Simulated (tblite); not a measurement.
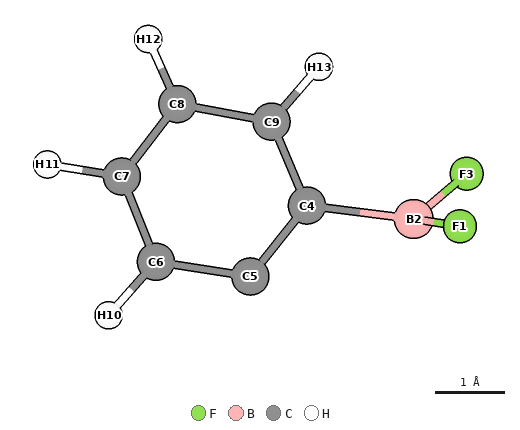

Starting structure of C₆H₄BF₂ (multiplicity 2). The picture is a ball-and-stick view, seen at a tilt.

Computed with GFN2-xTB geometry optimisation, gas phase (tblite 0.8.0).

```xyz
13

F     2.9599   -1.2740    1.0028
B     2.3659   -0.6367   -0.1902
F     3.2256    0.3152   -0.8571
C     0.8159   -0.3826   -0.1141
C    -0.0755   -1.4405   -0.1684
C    -1.4436   -1.1687   -0.1080
C    -1.8654    0.1434    0.0291
C    -0.9892    1.2141    0.1100
C     0.3728    0.9039    0.0334
H    -2.1830   -1.9622   -0.1519
H    -2.9450    0.3601    0.0875
H    -1.3575    2.2173    0.2151
H     1.1146    1.7112    0.0938
```

### What does the optimiser find from here?

The atom that moves furthest after the best rigid fit is F1 (1.10 Å). Largest moves by element: F 1.10 Å, H 0.26 Å, C 0.23 Å, B 0.19 Å. Among the contacts that change: F1–B2 1.477 → 1.318 Å, B2–F3 1.446 → 1.322 Å, C4–C9 1.369 → 1.412 Å, C5–C6 1.396 → 1.362 Å. Bond angles that change, for instance: F1–B2–C4 115.3° → 123.8°, C4–C5–C6 118.7° → 126.1°, C5–C4–C9 120.9° → 115.4°. The energy falls by 1.131 eV in 74 geometry steps. The run took 0.73 s on 1 thread of Intel(R) Xeon(R) Platinum 8259CL CPU @ 2.50GHz (shared host).

History of the run:

```csv
step,"E − E(0), eV"
0,0.0000
1,-0.6046
2,-0.8248
3,-0.9037
4,-0.9453
5,-0.9622
6,-0.9714
7,-0.9770
8,-0.9830
9,-0.9885
10,-0.9932
13,-1.0052
17,-1.0233
20,-1.0436
23,-1.0530
27,-1.0696
30,-1.0824
34,-1.0980
37,-1.1048
40,-1.1104
44,-1.1198
47,-1.1277
50,-1.1296
54,-1.1302
57,-1.1305
61,-1.1309
64,-1.1310
67,-1.1311
71,-1.1313
74,-1.1313
```

Final geometry:

```xyz
13

F     2.9477   -1.7636    0.0152
B     2.3994   -0.5653   -0.0167
F     3.2749    0.4248   -0.0627
C     0.8675   -0.3161   -0.0032
C    -0.0669   -1.3227    0.0328
C    -1.4195   -1.1630    0.0441
C    -1.9049    0.1435    0.0181
C    -1.0175    1.2083   -0.0181
C     0.3455    0.9952   -0.0291
H    -2.0980   -2.0019    0.0721
H    -2.9713    0.3176    0.0271
H    -1.3982    2.2193   -0.0388
H     1.0368    1.8244   -0.0587
```

After the run, drawn alike:

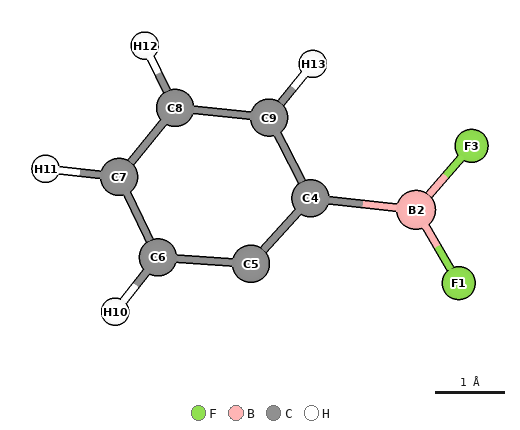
